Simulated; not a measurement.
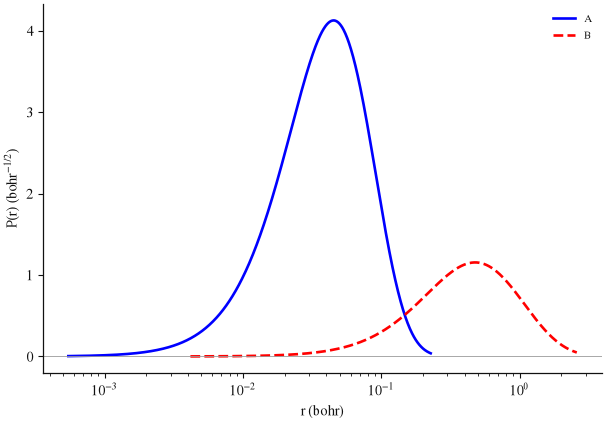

Two nuclei with the same 10 electrons, [Ne], were computed: Mg²⁺; U⁸²⁺. The calculation used the in-house radial solver at this level: non-relativistic Kohn-Sham, exchange-only PBE, spin-polarised, spherical densities, point nucleus.

The plot shows P(r) = r R(r) of the 2p down orbital in both runs.

Which curve belongs to which run?

Answer. A is U⁸²⁺ (⟨r⟩ = 0.0570 bohr, eigenvalue −24.61 keV); B is Mg²⁺ (⟨r⟩ = 0.686 bohr, eigenvalue −65.5 eV). The larger nuclear charge pulls the orbital in.

Of two timed runs behind this, the shorter needed 0.12 s of wall time and the longer 0.15 s, on one thread (processor not recorded).
